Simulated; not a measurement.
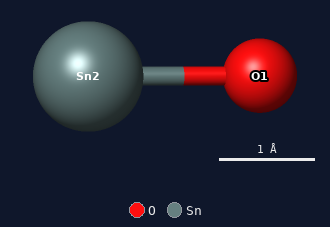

The starting structure (ball-and-stick view, seen at a tilt; atoms are numbered from 1 in the order of the input). Sticks mark near contacts.

Run report: SnO (charge +1), geometry relaxation

The run: geometry relaxation of SnO (tin(ii) oxide), charge +1, multiplicity 2. Method and program: B3LYP/def2-TZVP, UKS, dispersion D4, core potentials def2-TZVP.

The geometry was optimised with B3LYP-D4/def2-TZVP. Figures and captions count atoms from 1; the log counts them from 0 in places.

### What the program printed
```
The last accepted step is kept in runs//last_step.txt (removed where the run ends without a failure and the disk answers)
Functional definition: B3LYP
  name "B3LYP"
  parameter a0 = 0.2
  parameter ax = 0.72
  parameter ac = 0.81
  exchange = (1 - a0 - ax)*slater_x + ax*b88_x + a0*exact_x
  correlation = (1 - ac)*vwn_rpa_c + ac*lyp_c
583 factors; their error is unknown
mean field evaluation 1: about -7832.4859 eV, gradient 9.8e1 eV
mean field evaluation 2: about -7566.9203 eV, gradient 1.8e2 eV
mean field evaluation 4: about -7870.6613 eV, gradient 1.4e1 eV
mean field evaluation 8: about -7871.2331 eV, gradient 1.7e-1 eV
mean field evaluation 16: about -7871.3039 eV, gradient 2.4e-4 eV
mean field evaluation 32: about -7871.3339 eV, gradient 3.5e-3 eV
mean field evaluation 64: about -7871.3274 eV, gradient 1.4e-1 eV
mean field -7871.33391825 eV, -289.2661861140 hartree, gradient 2.5e-7 eV, S^2 0.761444; 5 other end points of the search recorded, 0 dependent functions left out
the calculation of the forces begins
reference -7871.33409109 eV, -289.2661924656 hartree; 15, 14 occupied and 66, 67 virtual orbitals, 583 factors
relax step   1: F+E_penalty+E_count = -7871.37134325 eV  Δ(F+E_penalty+E_count) = +0.000e0 eV  max|allowed force component| = 3.413e0 eV/Å  Δτ_max = 0.0000 Å  (241 SCF iters, accepted)
these checks for a lower state are left out or cut short: starts, cluster_reference, orbital_swaps, neighbouring_geometries, increment
583 factors; their error is unknown
mean field -7871.59553705 eV, -289.2758004277 hartree, gradient 5.8e-6 eV, S^2 0.755900; 0 other end points of the search recorded, 0 dependent functions left out
the calculation of the forces begins
reference -7871.59571274 eV, -289.2758068839 hartree; 15, 14 occupied and 66, 67 virtual orbitals, 583 factors
relax step   2: F+E_penalty+E_count = -7871.63256306 eV  Δ(F+E_penalty+E_count) = -2.612e-1 eV  max|allowed force component| = 1.652e0 eV/Å  Δτ_max = 0.0439 Å  (67 SCF iters, accepted)
these checks for a lower state are left out or cut short: starts, cluster_reference, orbital_swaps, neighbouring_geometries, increment
583 factors; their error is unknown
mean field -7871.64022365 eV, -289.2774426298 hartree, gradient 1.7e-5 eV, S^2 0.758092; 0 other end points of the search recorded, 0 dependent functions left out
the calculation of the forces begins
reference -7871.64040192 eV, -289.2774491810 hartree; 15, 14 occupied and 66, 67 virtual orbitals, 583 factors
relax step   3: F+E_penalty+E_count = -7871.67684523 eV  Δ(F+E_penalty+E_count) = -4.428e-2 eV  max|allowed force component| = 5.810e-1 eV/Å  Δτ_max = 0.0494 Å  (49 SCF iters, accepted)
these checks for a lower state are left out or cut short: starts, cluster_reference, orbital_swaps, neighbouring_geometries, increment
583 factors; their error is unknown
mean field evaluation 96: about -7871.6491 eV, gradient 1.2e-1 eV
mean field -7871.64918047 eV, -289.2777717868 hartree, gradient 1.7e-5 eV, S^2 0.757307; 0 other end points of the search recorded, 0 dependent functions left out
the calculation of the forces begins
reference -7871.64935795 eV, -289.2777783091 hartree; 15, 14 occupied and 66, 67 virtual orbitals, 583 factors
relax step   4: F+E_penalty+E_count = -7871.68592069 eV  Δ(F+E_penalty+E_count) = -9.075e-3 eV  max|allowed force component| = 5.267e-3 eV/Å  Δτ_max = 0.0151 Å  (48 SCF iters, accepted)
583 factors; their error is unknown
mean field evaluation 128: about -7871.1589 eV, gradient 5.0e-5 eV
```

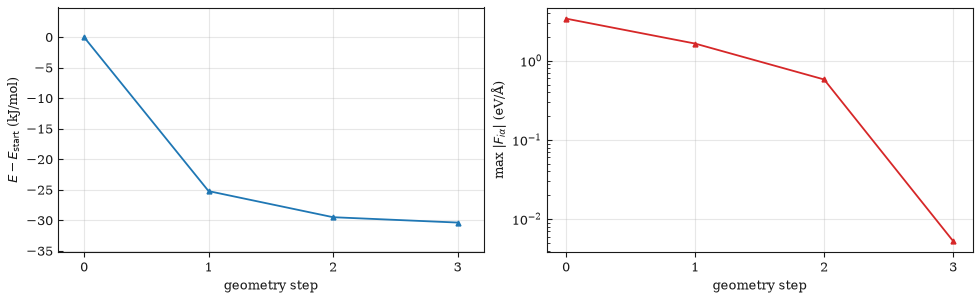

Progress of the relaxation, step by step (the first geometry is step 0 here and step 1 in the log).

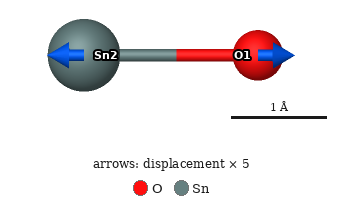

The starting structure with the displacements as blue arrows, magnified 5 times (ball-and-stick view, seen on its broad side). The two geometries are laid on each other by the best rigid fit. The largest moves after the best rigid fit, 0.078 Å, are those of O1 and Sn2. Largest moves by element: Sn 0.078 Å, O 0.078 Å. Among the contacts that change: O1–Sn2 1.832 → 1.988 Å. After 3 geometry steps the energy has fallen by 30.4 kJ/mol. Largest force component: 3.4 eV/Å at the start, 0.0053 eV/Å at the end. (Atoms are counted from 1 in the order of the input.)

```
mean field -7871.64918047 eV, -289.2777717868 hartree, gradient 1.7e-5 eV, S^2 0.757307; 5 other end points of the search recorded, 0 dependent functions left out
the calculation of the forces begins
reference -7871.64935795 eV, -289.2777783091 hartree; 15, 14 occupied and 66, 67 virtual orbitals, 583 factors
Total energy: -7871.68609817 eV, -289.2791284874 hartree
Atom 0 at    -0.000000     0.000000    -0.092146 Å, force    -0.000000    -0.000000     0.005267 eV/Å
Atom 1 at     0.000000    -0.000000     1.895726 Å, force     0.000000     0.000000    -0.005267 eV/Å
Dipole moment:     0.000000    -0.000000     0.589282 e Å
```

### Trajectory as extended XYZ (Å, eV, eV/Å), 4 frames, from step=1 to step=4
```
2
Properties=species:S:1:pos:R:3:forces:R:3 step=1 energy=-7871.37134
O     0.0000    0.0000   -0.0140    0.0000   0.0000  -3.4129
Sn    0.0000    0.0000    1.8176    0.0000   0.0000   3.4129
2
Properties=species:S:1:pos:R:3:forces:R:3 step=2 energy=-7871.63256
O     0.0000    0.0000   -0.0579    0.0000   0.0000  -1.6518
Sn    0.0000    0.0000    1.8615    0.0000   0.0000   1.6518
2
Properties=species:S:1:pos:R:3:forces:R:3 step=3 energy=-7871.67684
O     0.0000    0.0000   -0.1073    0.0000   0.0000   0.5810
Sn    0.0000    0.0000    1.9108    0.0000   0.0000  -0.5810
2
Properties=species:S:1:pos:R:3:forces:R:3 step=4 energy=-7871.68592
O     0.0000    0.0000   -0.0921    0.0000   0.0000   0.0053
Sn    0.0000    0.0000    1.8957    0.0000   0.0000  -0.0053
```

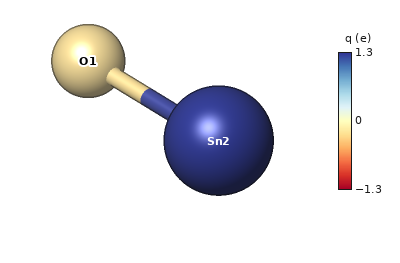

Mulliken charges, as the colour of each atom (ball-and-stick view, seen at an oblique angle; atoms are numbered from 1 in the order of the input). By element: O −0.26 and Sn +1.26 e.

This output came from the following input.

### Input file
```yaml
crystal:
  periodic: [false, false, false]
  atoms:
    - {symbol: O, position_ang: [-0.000000, -0.000000, -0.014029]}
    - {symbol: Sn, position_ang: [0.000000, 0.000000, 1.817609]}
basis:
  gaussian:
    orbitals: def2-TZVP
total_charge: 1
magnetization:
  spin_polarized: true
  initial_magnetization: 1
hamiltonian:
  xc: {name: B3LYP}
  dispersion: d4
relax: {}
```

Run as:
```bash
dft run molecule.yaml --threads 1 --pin off --max-ram 3480MiB --events-out events.jsonl --progress --plain --runs-dir runs
```

### Summary

- outcome: converged
- total energy: −289.279128 hartree
- SCF energy: −289.277778 hartree
- dispersion energy: −0.001350 hartree
- basis functions: 81
- largest force: 0.005 eV/Å
- ⟨S²⟩: 0.757
- SCF solution under orbital rotations: stable
- hardware: 1 thread of Arm Neoverse V1, 24 GiB of memory available, shared host
- wall time: 42 s
- peak memory: 0.19 GiB
